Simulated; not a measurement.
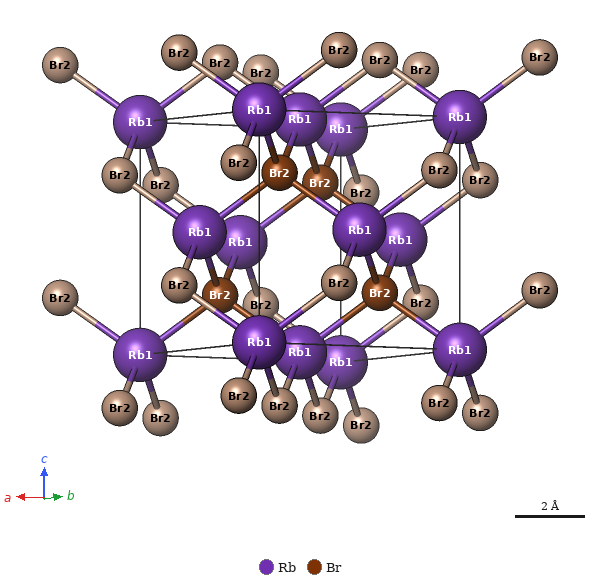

**Figure 1.** The input geometry (ball-and-stick view of the cell 4 times as large as that of the calculation, set on its symmetry axes, seen at an oblique angle; neighbours outside the cell are drawn fainter; atoms are numbered from 1 in the order of the input). An atom can appear more than once, as a periodic image.

# Single-point calculation, with input and output: RbBr

The run: single-point calculation of RbBr (2 atoms in the cell). Method and program: DFT, LDA, all-electron LAPW.

The input
```yaml
crystal:
  lattice:
    - [0.0, 3.401325347, 3.401325347]
    - [3.401325347, 0.0, 3.401325347]
    - [3.401325347, 3.401325347, 0.0]
  atoms:
    - { symbol: Rb, position: [0.0, 0.0, 0.0] }
    - { symbol: Br, position: [0.25, 0.25, 0.25] }
kpoints:
  mp_grid: { grid: [12, 12, 12] }
  band_path:
    path:
      - [0.0, 0.0, 0.0]
      - [-0.5, -0.5, 0.0]
      - [-0.375, -0.375, 0.25]
      - [-0.375, 0.0, 0.375]
      - [0.0, 0.0, 0.0]
      - [0.0, 0.0, 0.5]
      - [-0.5, -0.25, 0.25]
      - [-0.5, -0.5, 0.0]
    npoints: 8
scf:
  occupations: { method: fermi_dirac, width: 0.08 }
  mixing: { algorithm: broyden, beta: 1.5, ndim: 1, preconditioner: none }
  max_iter: 50
hamiltonian:
  xc: lda
  pseudopotentials: { kind: all_electron, lapw: { basis_error: 0.001 } }
output:
  forces: true
  stress: true
  eigenvalues: true
  populations: true
```

Run as:
```bash
dft run input.yaml --threads 1 --pin off --max-ram 2048MiB --backend cpu --events-out ev --progress --plain --runs-dir out
```

The program's output
```
Error: invalid value for `scf.mixing.beta`: must be finite and in (0, 1]; got 1.5
```

What the run reported

```tsv
quantity	value
outcome	refused by the program
space group (tolerance 0.01 Å)	F-43m (216)
hardware	1 thread of Arm Neoverse V1, 112 GiB of memory available, shared host
```

Diagnosis

The input was spoiled on purpose: mixing far too strong (`scf.mixing`). Undamped mixing lets the charge slosh. The program refused the input: “invalid value for `scf.mixing.beta`: must be finite and in (0, 1]; got 1.5”

Time and hardware: the run behind this (2 atoms in its input) lasted 0.04 s of wall time on one thread of Arm Neoverse V1. The machine was shared with other jobs. The program was a development build.
